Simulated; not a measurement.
```tsv
atom	x (Å)	y (Å)	z (Å)
Mo	0.0238	0.0450	-0.7713
C	0.8518	-0.8670	1.2728
C	-0.5654	-1.0706	1.2436
C	-1.1965	0.2145	1.2729
C	-0.1659	1.2134	1.2979
C	1.0954	0.5474	1.2978
H	1.6172	-1.6531	1.2576
H	-1.0772	-2.0399	1.2068
H	-2.2773	0.4032	1.2578
H	-0.3227	2.2990	1.3154
H	2.0804	1.0302	1.3155
N	1.6241	0.0921	-1.7244
O	2.6941	0.1277	-2.2359
N	-0.8323	1.3974	-1.7251
O	-1.4013	2.3041	-2.2370
C	-0.8204	-1.5442	-1.7786
N	-1.3279	-2.4993	-2.2658
```

Geometry: PBE-D4/def2-SVP; ⟨S²⟩ = 2.15, above the pure value of 2.00; core potentials replace the inner electrons of Mo.

Theory: UKS PBE0-D4/def2-TZVP.

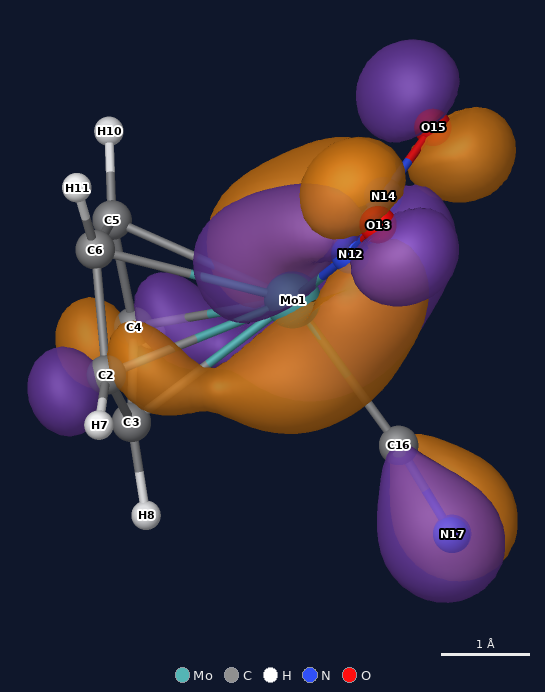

C₆H₅MoN₃O₂ (triplet). The LUMO (β) at ±0.1 Å⁻³ᐟ² (orange and purple are the two phases), seen at a tilt.

**What is the character of this orbital?**

Its weight (Hirshfeld) is mainly on Mo1 (about 40 %), N17 (about 10 %), O13 (about 10 %), O15 (about 10 %), N14 (about 10 %) and N12 (about 10 %). Its energy is −4.87 eV.

The PBE0-D4/def2-TZVP single point behind this (17 atoms in its input) took 11 s of wall time on one NVIDIA H100 GPU, with 2 threads of AMD EPYC 7R13. The host and GPU were shared with other jobs. The program was a development build.
